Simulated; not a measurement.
Run report: GeH$_{4}$O, molecular dynamics (part 1 of 5)

System: GeH$_{4}$O.
Method: RKS PBE0/def2-SVP.

It belongs to a series of runs on one base structure; here: dynamics from the highest image of the converged band. Figures and captions count atoms from 1; the log counts them from 0 in places.

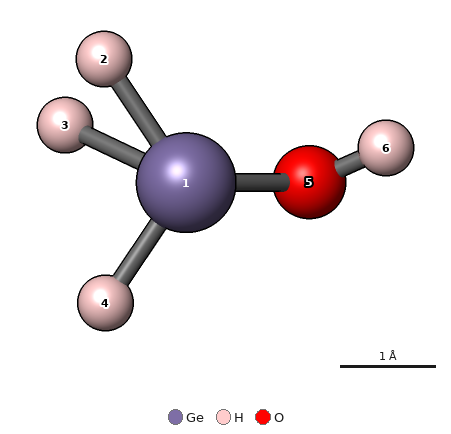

Figure 1. The structure as given in the input (ball-and-stick view, seen at an oblique angle; atoms are numbered from 1 in the order of the input). Sticks mark near contacts.

## Input
```yaml
crystal:
  periodic: [false, false, false]
  atoms:
    - { symbol: Ge, position_ang: [-0.318204, 0.057408, 0.443625] }
    - { symbol: H, position_ang: [0.939768, -0.014724, 1.366941] }
    - { symbol: H, position_ang: [1.392294, 0.122352, 0.148449] }
    - { symbol: H, position_ang: [-0.245678, 1.220331, -0.555761] }
    - { symbol: O, position_ang: [-0.647229, -1.459098, -0.454991] }
    - { symbol: H, position_ang: [-1.237052, -2.015769, 0.064238] }
basis:
  gaussian: { orbitals: def2-SVP }
hamiltonian:
  xc: pbe0
md:
  timestep: 0.5
  n_steps: 200
  ensemble: nve
  temperature: 100.0
  initial_velocities: maxwell_boltzmann
  seed: 4214
```

Launched with:
```bash
dft run input.yaml --threads 1 --pin off --max-ram 2048MiB --backend cpu --events-out ev --progress --plain --runs-dir out
```

## Log
```
Engine: dft, aarch64-unknown-linux-gnu
Functional definition: PBE0
  parameter a = 0.25
  parameter kappa = 0.804
  parameter beta = 0.06672455060314922
  exchange = (1 - a)*pbe_x(kappa = kappa, mu = beta*pi^2/3) + a*exact_x
  correlation = pbe_c(beta = beta)
703 factors; integrals over basis functions are off by at most 2.4e-4 eV
mean field evaluation 1: about -58605.9852 eV, gradient 4.7e1 eV
mean field evaluation 2: about -58591.9141 eV, gradient 9.5e1 eV
mean field evaluation 4: about -58609.8225 eV, gradient 4.3e0 eV
mean field evaluation 8: about -58609.8942 eV, gradient 4.2e-2 eV
mean field -58609.89416428 eV, -2153.8738833243 hartree, gradient 1.9e-5 eV, S^2 0.000000; 0 other end points of the search recorded, 0 dependent functions left out
the calculation of the forces begins
reference -58609.89418566 eV, -2153.8738841097 hartree; 22, 22 occupied and 44, 44 virtual orbitals, 703 factors
md step     0: t =     0.00 fs  T =   100.0 K  F+E_penalty+E_count = -58609.89416428 eV  E_kin = 0.051704 eV  conserved = -58609.84246028 eV  (25 SCF iters)
these checks for a lower state are left out or cut short: starts, cluster_reference, orbital_swaps, neighbouring_geometries, increment
703 factors; integrals over basis functions are off by at most 2.5e-4 eV
mean field evaluation 16: about -58609.8797 eV, gradient 7.3e-1 eV
mean field -58609.89096948 eV, -2153.8737659176 hartree, gradient 5.9e-5 eV, S^2 0.000000; 0 other end points of the search recorded, 0 dependent functions left out
the calculation of the forces begins
reference -58609.89099085 eV, -2153.8737667027 hartree; 22, 22 occupied and 44, 44 virtual orbitals, 703 factors
md step     1: t =     0.50 fs  T =    94.0 K  F+E_penalty+E_count = -58609.89096948 eV  E_kin = 0.048583 eV  conserved = -58609.84238683 eV  (25 SCF iters)
[... from here on the SCF iterations and repeated set-up lines of each step are left out, up to the last step ...]
md step     2: t =     1.00 fs  T =    78.5 K  F+E_penalty+E_count = -58609.88271382 eV  E_kin = 0.040566 eV  conserved = -58609.84214811 eV  (26 SCF iters)
md step     3: t =     1.50 fs  T =    60.5 K  F+E_penalty+E_count = -58609.87313399 eV  E_kin = 0.031266 eV  conserved = -58609.84186769 eV  (26 SCF iters)
md step     4: t =     2.00 fs  T =    48.0 K  F+E_penalty+E_count = -58609.86653503 eV  E_kin = 0.024818 eV  conserved = -58609.84171730 eV  (24 SCF iters)
md step     5: t =     2.50 fs  T =    45.3 K  F+E_penalty+E_count = -58609.86521578 eV  E_kin = 0.023428 eV  conserved = -58609.84178745 eV  (24 SCF iters)
md step     6: t =     3.00 fs  T =    50.5 K  F+E_penalty+E_count = -58609.86812899 eV  E_kin = 0.026118 eV  conserved = -58609.84201125 eV  (26 SCF iters)
md step     7: t =     3.50 fs  T =    57.3 K  F+E_penalty+E_count = -58609.87185974 eV  E_kin = 0.029634 eV  conserved = -58609.84222618 eV  (26 SCF iters)
md step     8: t =     4.00 fs  T =    59.5 K  F+E_penalty+E_count = -58609.87305283 eV  E_kin = 0.030750 eV  conserved = -58609.84230297 eV  (26 SCF iters)
md step     9: t =     4.50 fs  T =    54.5 K  F+E_penalty+E_count = -58609.87040820 eV  E_kin = 0.028189 eV  conserved = -58609.84221883 eV  (26 SCF iters)
md step    10: t =     5.00 fs  T =    44.6 K  F+E_penalty+E_count = -58609.86510891 eV  E_kin = 0.023070 eV  conserved = -58609.84203878 eV  (26 SCF iters)
md step    11: t =     5.50 fs  T =    34.9 K  F+E_penalty+E_count = -58609.85987990 eV  E_kin = 0.018023 eV  conserved = -58609.84185725 eV  (26 SCF iters)
md step    12: t =     6.00 fs  T =    30.5 K  F+E_penalty+E_count = -58609.85752970 eV  E_kin = 0.015778 eV  conserved = -58609.84175169 eV  (24 SCF iters)
md step    13: t =     6.50 fs  T =    34.7 K  F+E_penalty+E_count = -58609.85970736 eV  E_kin = 0.017944 eV  conserved = -58609.84176340 eV  (24 SCF iters)
md step    14: t =     7.00 fs  T =    47.1 K  F+E_penalty+E_count = -58609.86622839 eV  E_kin = 0.024336 eV  conserved = -58609.84189229 eV  (24 SCF iters)
md step    15: t =     7.50 fs  T =    63.8 K  F+E_penalty+E_count = -58609.87507350 eV  E_kin = 0.032976 eV  conserved = -58609.84209739 eV  (25 SCF iters)
md step    16: t =     8.00 fs  T =    78.8 K  F+E_penalty+E_count = -58609.88305885 eV  E_kin = 0.040758 eV  conserved = -58609.84230083 eV  (26 SCF iters)
md step    17: t =     8.50 fs  T =    86.4 K  F+E_penalty+E_count = -58609.88708935 eV  E_kin = 0.044685 eV  conserved = -58609.84240480 eV  (26 SCF iters)
md step    18: t =     9.00 fs  T =    83.8 K  F+E_penalty+E_count = -58609.88567913 eV  E_kin = 0.043345 eV  conserved = -58609.84233455 eV  (26 SCF iters)
md step    19: t =     9.50 fs  T =    73.4 K  F+E_penalty+E_count = -58609.88005002 eV  E_kin = 0.037952 eV  conserved = -58609.84209798 eV  (26 SCF iters)
md step    20: t =    10.00 fs  T =    62.1 K  F+E_penalty+E_count = -58609.87392638 eV  E_kin = 0.032111 eV  conserved = -58609.84181507 eV  (26 SCF iters)
md step    21: t =    10.50 fs  T =    58.0 K  F+E_penalty+E_count = -58609.87166795 eV  E_kin = 0.030010 eV  conserved = -58609.84165789 eV  (24 SCF iters)
md step    22: t =    11.00 fs  T =    65.7 K  F+E_penalty+E_count = -58609.87568657 eV  E_kin = 0.033965 eV  conserved = -58609.84172128 eV  (24 SCF iters)
md step    23: t =    11.50 fs  T =    83.4 K  F+E_penalty+E_count = -58609.88504169 eV  E_kin = 0.043099 eV  conserved = -58609.84194249 eV  (26 SCF iters)
md step    24: t =    12.00 fs  T =   104.8 K  F+E_penalty+E_count = -58609.89636400 eV  E_kin = 0.054206 eV  conserved = -58609.84215761 eV  (26 SCF iters)
md step    25: t =    12.50 fs  T =   123.9 K  F+E_penalty+E_count = -58609.90630344 eV  E_kin = 0.064072 eV  conserved = -58609.84223133 eV  (24 SCF iters)
md step    26: t =    13.00 fs  T =   138.3 K  F+E_penalty+E_count = -58609.91361623 eV  E_kin = 0.071482 eV  conserved = -58609.84213401 eV  (25 SCF iters)
md step    27: t =    13.50 fs  T =   150.4 K  F+E_penalty+E_count = -58609.91970388 eV  E_kin = 0.077779 eV  conserved = -58609.84192504 eV  (25 SCF iters)
md step    28: t =    14.00 fs  T =   166.5 K  F+E_penalty+E_count = -58609.92776194 eV  E_kin = 0.086066 eV  conserved = -58609.84169559 eV  (26 SCF iters)
md step    29: t =    14.50 fs  T =   193.1 K  F+E_penalty+E_count = -58609.94137472 eV  E_kin = 0.099852 eV  conserved = -58609.84152307 eV  (25 SCF iters)
md step    30: t =    15.00 fs  T =   235.6 K  F+E_penalty+E_count = -58609.96328160 eV  E_kin = 0.121830 eV  conserved = -58609.84145163 eV  (25 SCF iters)
md step    31: t =    15.50 fs  T =   296.2 K  F+E_penalty+E_count = -58609.99466169 eV  E_kin = 0.153172 eV  conserved = -58609.84148998 eV  (25 SCF iters)
md step    32: t =    16.00 fs  T =   374.0 K  F+E_penalty+E_count = -58610.03500984 eV  E_kin = 0.193395 eV  conserved = -58609.84161498 eV  (25 SCF iters)
md step    33: t =    16.50 fs  T =   465.7 K  F+E_penalty+E_count = -58610.08255760 eV  E_kin = 0.240776 eV  conserved = -58609.84178127 eV  (25 SCF iters)
md step    34: t =    17.00 fs  T =   566.9 K  F+E_penalty+E_count = -58610.13507751 eV  E_kin = 0.293136 eV  conserved = -58609.84194188 eV  (26 SCF iters)
md step    35: t =    17.50 fs  T =   674.2 K  F+E_penalty+E_count = -58610.19069040 eV  E_kin = 0.348594 eV  conserved = -58609.84209649 eV  (24 SCF iters)
md step    36: t =    18.00 fs  T =   784.6 K  F+E_penalty+E_count = -58610.24798239 eV  E_kin = 0.405653 eV  conserved = -58609.84232935 eV  (24 SCF iters)
md step    37: t =    18.50 fs  T =   893.8 K  F+E_penalty+E_count = -58610.30488400 eV  E_kin = 0.462111 eV  conserved = -58609.84277321 eV  (24 SCF iters)
md step    38: t =    19.00 fs  T =   993.3 K  F+E_penalty+E_count = -58610.35697833 eV  E_kin = 0.513570 eV  conserved = -58609.84340855 eV  (25 SCF iters)
md step    39: t =    19.50 fs  T =  1072.1 K  F+E_penalty+E_count = -58610.39813214 eV  E_kin = 0.554323 eV  conserved = -58609.84380896 eV  (24 SCF iters)
md step    40: t =    20.00 fs  T =  1128.3 K  F+E_penalty+E_count = -58610.42665701 eV  E_kin = 0.583366 eV  conserved = -58609.84329084 eV  (26 SCF iters)
md step    41: t =    20.50 fs  T =  1183.9 K  F+E_penalty+E_count = -58610.45398987 eV  E_kin = 0.612126 eV  conserved = -58609.84186409 eV  (24 SCF iters)
md step    42: t =    21.00 fs  T =  1279.6 K  F+E_penalty+E_count = -58610.50257785 eV  E_kin = 0.661614 eV  conserved = -58609.84096416 eV  (24 SCF iters)
md step    43: t =    21.50 fs  T =  1437.3 K  F+E_penalty+E_count = -58610.58508030 eV  E_kin = 0.743154 eV  conserved = -58609.84192617 eV  (24 SCF iters)
md step    44: t =    22.00 fs  T =  1629.8 K  F+E_penalty+E_count = -58610.68661144 eV  E_kin = 0.842688 eV  conserved = -58609.84392337 eV  (25 SCF iters)
md step    45: t =    22.50 fs  T =  1801.0 K  F+E_penalty+E_count = -58610.77633578 eV  E_kin = 0.931183 eV  conserved = -58609.84515277 eV  (25 SCF iters)
md step    46: t =    23.00 fs  T =  1911.4 K  F+E_penalty+E_count = -58610.83328635 eV  E_kin = 0.988277 eV  conserved = -58609.84500915 eV  (25 SCF iters)
md step    47: t =    23.50 fs  T =  1958.7 K  F+E_penalty+E_count = -58610.85675413 eV  E_kin = 1.012705 eV  conserved = -58609.84404863 eV  (25 SCF iters)
md step    48: t =    24.00 fs  T =  1965.9 K  F+E_penalty+E_count = -58610.85943022 eV  E_kin = 1.016459 eV  conserved = -58609.84297162 eV  (25 SCF iters)
md step    49: t =    24.50 fs  T =  1962.8 K  F+E_penalty+E_count = -58610.85700137 eV  E_kin = 1.014843 eV  conserved = -58609.84215825 eV  (25 SCF iters)
md step    50: t =    25.00 fs  T =  1973.0 K  F+E_penalty+E_count = -58610.86184869 eV  E_kin = 1.020139 eV  conserved = -58609.84170925 eV  (24 SCF iters)
md step    51: t =    25.50 fs  T =  2010.2 K  F+E_penalty+E_count = -58610.88097393 eV  E_kin = 1.039361 eV  conserved = -58609.84161244 eV  (24 SCF iters)
md step    52: t =    26.00 fs  T =  2077.2 K  F+E_penalty+E_count = -58610.91586212 eV  E_kin = 1.073984 eV  conserved = -58609.84187767 eV  (24 SCF iters)
md step    53: t =    26.50 fs  T =  2165.5 K  F+E_penalty+E_count = -58610.96226505 eV  E_kin = 1.119671 eV  conserved = -58609.84259418 eV  (24 SCF iters)
md step    54: t =    27.00 fs  T =  2253.8 K  F+E_penalty+E_count = -58611.00913802 eV  E_kin = 1.165307 eV  conserved = -58609.84383071 eV  (24 SCF iters)
md step    55: t =    27.50 fs  T =  2307.7 K  F+E_penalty+E_count = -58611.03845660 eV  E_kin = 1.193180 eV  conserved = -58609.84527611 eV  (24 SCF iters)
md step    56: t =    28.00 fs  T =  2292.6 K  F+E_penalty+E_count = -58611.03119884 eV  E_kin = 1.185383 eV  conserved = -58609.84581558 eV  (24 SCF iters)
md step    57: t =    28.50 fs  T =  2205.5 K  F+E_penalty+E_count = -58610.98438479 eV  E_kin = 1.140327 eV  conserved = -58609.84405757 eV  (24 SCF iters)
md step    58: t =    29.00 fs  T =  2104.2 K  F+E_penalty+E_count = -58610.92874339 eV  E_kin = 1.087964 eV  conserved = -58609.84077901 eV  (24 SCF iters)
md step    59: t =    29.50 fs  T =  2076.1 K  F+E_penalty+E_count = -58610.91324510 eV  E_kin = 1.073437 eV  conserved = -58609.83980836 eV  (25 SCF iters)
md step    60: t =    30.00 fs  T =  2144.7 K  F+E_penalty+E_count = -58610.95148093 eV  E_kin = 1.108876 eV  conserved = -58609.84260505 eV  (25 SCF iters)
md step    61: t =    30.50 fs  T =  2237.7 K  F+E_penalty+E_count = -58611.00259023 eV  E_kin = 1.156974 eV  conserved = -58609.84561646 eV  (25 SCF iters)
md step    62: t =    31.00 fs  T =  2269.1 K  F+E_penalty+E_count = -58611.01932009 eV  E_kin = 1.173225 eV  conserved = -58609.84609509 eV  (26 SCF iters)
md step    63: t =    31.50 fs  T =  2214.4 K  F+E_penalty+E_count = -58610.98958690 eV  E_kin = 1.144951 eV  conserved = -58609.84463615 eV  (25 SCF iters)
md step    64: t =    32.00 fs  T =  2106.5 K  F+E_penalty+E_count = -58610.93192558 eV  E_kin = 1.089146 eV  conserved = -58609.84277981 eV  (25 SCF iters)
md step    65: t =    32.50 fs  T =  1996.1 K  F+E_penalty+E_count = -58610.87346686 eV  E_kin = 1.032045 eV  conserved = -58609.84142173 eV  (25 SCF iters)
md step    66: t =    33.00 fs  T =  1923.2 K  F+E_penalty+E_count = -58610.83519275 eV  E_kin = 0.994380 eV  conserved = -58609.84081282 eV  (25 SCF iters)
md step    67: t =    33.50 fs  T =  1906.8 K  F+E_penalty+E_count = -58610.82682554 eV  E_kin = 0.985890 eV  conserved = -58609.84093575 eV  (25 SCF iters)
md step    68: t =    34.00 fs  T =  1943.3 K  F+E_penalty+E_count = -58610.84647576 eV  E_kin = 1.004749 eV  conserved = -58609.84172653 eV  (25 SCF iters)
md step    69: t =    34.50 fs  T =  2008.6 K  F+E_penalty+E_count = -58610.88164497 eV  E_kin = 1.038538 eV  conserved = -58609.84310741 eV  (24 SCF iters)
md step    70: t =    35.00 fs  T =  2062.2 K  F+E_penalty+E_count = -58610.91106454 eV  E_kin = 1.066247 eV  conserved = -58609.84481754 eV  (24 SCF iters)
md step    71: t =    35.50 fs  T =  2057.7 K  F+E_penalty+E_count = -58610.90996856 eV  E_kin = 1.063931 eV  conserved = -58609.84603790 eV  (24 SCF iters)
md step    72: t =    36.00 fs  T =  1969.9 K  F+E_penalty+E_count = -58610.86378981 eV  E_kin = 1.018508 eV  conserved = -58609.84528190 eV  (24 SCF iters)
md step    73: t =    36.50 fs  T =  1832.5 K  F+E_penalty+E_count = -58610.78940366 eV  E_kin = 0.947466 eV  conserved = -58609.84193737 eV  (24 SCF iters)
md step    74: t =    37.00 fs  T =  1741.3 K  F+E_penalty+E_count = -58610.73932316 eV  E_kin = 0.900341 eV  conserved = -58609.83898250 eV  (24 SCF iters)
md step    75: t =    37.50 fs  T =  1771.4 K  F+E_penalty+E_count = -58610.75627723 eV  E_kin = 0.915885 eV  conserved = -58609.84039231 eV  (26 SCF iters)
md step    76: t =    38.00 fs  T =  1886.6 K  F+E_penalty+E_count = -58610.81984675 eV  E_kin = 0.975429 eV  conserved = -58609.84441783 eV  (29 SCF iters)
md step    77: t =    38.50 fs  T =  1979.3 K  F+E_penalty+E_count = -58610.86988418 eV  E_kin = 1.023360 eV  conserved = -58609.84652451 eV  (29 SCF iters)
md step    78: t =    39.00 fs  T =  1981.6 K  F+E_penalty+E_count = -58610.87027920 eV  E_kin = 1.024541 eV  conserved = -58609.84573821 eV  (29 SCF iters)
md step    79: t =    39.50 fs  T =  1903.7 K  F+E_penalty+E_count = -58610.82794398 eV  E_kin = 0.984269 eV  conserved = -58609.84367529 eV  (29 SCF iters)
md step    80: t =    40.00 fs  T =  1799.0 K  F+E_penalty+E_count = -58610.77193568 eV  E_kin = 0.930165 eV  conserved = -58609.84177083 eV  (27 SCF iters)
md step    81: t =    40.50 fs  T =  1722.5 K  F+E_penalty+E_count = -58610.73121457 eV  E_kin = 0.890593 eV  conserved = -58609.84062142 eV  (28 SCF iters)
md step    82: t =    41.00 fs  T =  1708.9 K  F+E_penalty+E_count = -58610.72393204 eV  E_kin = 0.883583 eV  conserved = -58609.84034866 eV  (28 SCF iters)
md step    83: t =    41.50 fs  T =  1766.9 K  F+E_penalty+E_count = -58610.75448337 eV  E_kin = 0.913547 eV  conserved = -58609.84093614 eV  (25 SCF iters)
md step    84: t =    42.00 fs  T =  1878.2 K  F+E_penalty+E_count = -58610.81345956 eV  E_kin = 0.971127 eV  conserved = -58609.84233220 eV  (29 SCF iters)
md step    85: t =    42.50 fs  T =  2001.0 K  F+E_penalty+E_count = -58610.87890406 eV  E_kin = 1.034582 eV  conserved = -58609.84432179 eV  (29 SCF iters)
md step    86: t =    43.00 fs  T =  2078.4 K  F+E_penalty+E_count = -58610.92081673 eV  E_kin = 1.074636 eV  conserved = -58609.84618056 eV  (29 SCF iters)
md step    87: t =    43.50 fs  T =  2064.3 K  F+E_penalty+E_count = -58610.91373625 eV  E_kin = 1.067337 eV  conserved = -58609.84639960 eV  (29 SCF iters)
md step    88: t =    44.00 fs  T =  1964.9 K  F+E_penalty+E_count = -58610.85958448 eV  E_kin = 1.015952 eV  conserved = -58609.84363221 eV  (29 SCF iters)
md step    89: t =    44.50 fs  T =  1864.8 K  F+E_penalty+E_count = -58610.80378591 eV  E_kin = 0.964178 eV  conserved = -58609.83960801 eV  (29 SCF iters)
md step    90: t =    45.00 fs  T =  1869.5 K  F+E_penalty+E_count = -58610.80570864 eV  E_kin = 0.966612 eV  conserved = -58609.83909702 eV  (29 SCF iters)
md step    91: t =    45.50 fs  T =  1991.7 K  F+E_penalty+E_count = -58610.87261494 eV  E_kin = 1.029797 eV  conserved = -58609.84281824 eV  (29 SCF iters)
md step    92: t =    46.00 fs  T =  2135.3 K  F+E_penalty+E_count = -58610.95018445 eV  E_kin = 1.104018 eV  conserved = -58609.84616638 eV  (29 SCF iters)
md step    93: t =    46.50 fs  T =  2202.4 K  F+E_penalty+E_count = -58610.98524727 eV  E_kin = 1.138719 eV  conserved = -58609.84652777 eV  (29 SCF iters)
md step    94: t =    47.00 fs  T =  2170.3 K  F+E_penalty+E_count = -58610.96700502 eV  E_kin = 1.122122 eV  conserved = -58609.84488259 eV  (28 SCF iters)
md step    95: t =    47.50 fs  T =  2077.7 K  F+E_penalty+E_count = -58610.91711549 eV  E_kin = 1.074265 eV  conserved = -58609.84285015 eV  (29 SCF iters)
md step    96: t =    48.00 fs  T =  1981.7 K  F+E_penalty+E_count = -58610.86590042 eV  E_kin = 1.024592 eV  conserved = -58609.84130798 eV  (29 SCF iters)
md step    97: t =    48.50 fs  T =  1928.2 K  F+E_penalty+E_count = -58610.83752240 eV  E_kin = 0.996977 eV  conserved = -58609.84054570 eV  (24 SCF iters)
md step    98: t =    49.00 fs  T =  1941.0 K  F+E_penalty+E_count = -58610.84420262 eV  E_kin = 1.003566 eV  conserved = -58609.84063693 eV  (24 SCF iters)
md step    99: t =    49.50 fs  T =  2017.0 K  F+E_penalty+E_count = -58610.88446366 eV  E_kin = 1.042852 eV  conserved = -58609.84161188 eV  (25 SCF iters)
md step   100: t =    50.00 fs  T =  2126.3 K  F+E_penalty+E_count = -58610.94280222 eV  E_kin = 1.099403 eV  conserved = -58609.84339951 eV  (24 SCF iters)
md step   101: t =    50.50 fs  T =  2216.8 K  F+E_penalty+E_count = -58610.99171413 eV  E_kin = 1.146187 eV  conserved = -58609.84552704 eV  (24 SCF iters)
md step   102: t =    51.00 fs  T =  2231.5 K  F+E_penalty+E_count = -58611.00049272 eV  E_kin = 1.153784 eV  conserved = -58609.84670864 eV  (25 SCF iters)
md step   103: t =    51.50 fs  T =  2147.8 K  F+E_penalty+E_count = -58610.95566851 eV  E_kin = 1.110483 eV  conserved = -58609.84518571 eV  (24 SCF iters)
md step   104: t =    52.00 fs  T =  2018.5 K  F+E_penalty+E_count = -58610.88487108 eV  E_kin = 1.043671 eV  conserved = -58609.84120040 eV  (24 SCF iters)
md step   105: t =    52.50 fs  T =  1951.9 K  F+E_penalty+E_count = -58610.84816870 eV  E_kin = 1.009204 eV  conserved = -58609.83896445 eV  (24 SCF iters)
md step   106: t =    53.00 fs  T =  2004.2 K  F+E_penalty+E_count = -58610.87761942 eV  E_kin = 1.036267 eV  conserved = -58609.84135279 eV  (24 SCF iters)
md step   107: t =    53.50 fs  T =  2115.8 K  F+E_penalty+E_count = -58610.93895341 eV  E_kin = 1.093941 eV  conserved = -58609.84501259 eV  (24 SCF iters)
md step   108: t =    54.00 fs  T =  2185.1 K  F+E_penalty+E_count = -58610.97607253 eV  E_kin = 1.129805 eV  conserved = -58609.84626764 eV  (27 SCF iters)
md step   109: t =    54.50 fs  T =  2165.7 K  F+E_penalty+E_count = -58610.96501905 eV  E_kin = 1.119777 eV  conserved = -58609.84524175 eV  (27 SCF iters)
md step   110: t =    55.00 fs  T =  2076.8 K  F+E_penalty+E_count = -58610.91726366 eV  E_kin = 1.073789 eV  conserved = -58609.84347437 eV  (28 SCF iters)
md step   111: t =    55.50 fs  T =  1965.9 K  F+E_penalty+E_count = -58610.85841237 eV  E_kin = 1.016472 eV  conserved = -58609.84194067 eV  (30 SCF iters)
md step   112: t =    56.00 fs  T =  1878.5 K  F+E_penalty+E_count = -58610.81226284 eV  E_kin = 0.971276 eV  conserved = -58609.84098720 eV  (27 SCF iters)
md step   113: t =    56.50 fs  T =  1843.9 K  F+E_penalty+E_count = -58610.79407086 eV  E_kin = 0.953345 eV  conserved = -58609.84072541 eV  (26 SCF iters)
md step   114: t =    57.00 fs  T =  1869.9 K  F+E_penalty+E_count = -58610.80804133 eV  E_kin = 0.966797 eV  conserved = -58609.84124418 eV  (27 SCF iters)
md step   115: t =    57.50 fs  T =  1940.5 K  F+E_penalty+E_count = -58610.84588590 eV  E_kin = 1.003295 eV  conserved = -58609.84259106 eV  (27 SCF iters)
```

Timing: the PBE0/def2-SVP dynamics run behind this (6 atoms in its input) took 5.1 min (wall time) on one thread of Arm Neoverse V1, with a peak memory of 0.11 GiB. The host was shared, and the program was a development build.
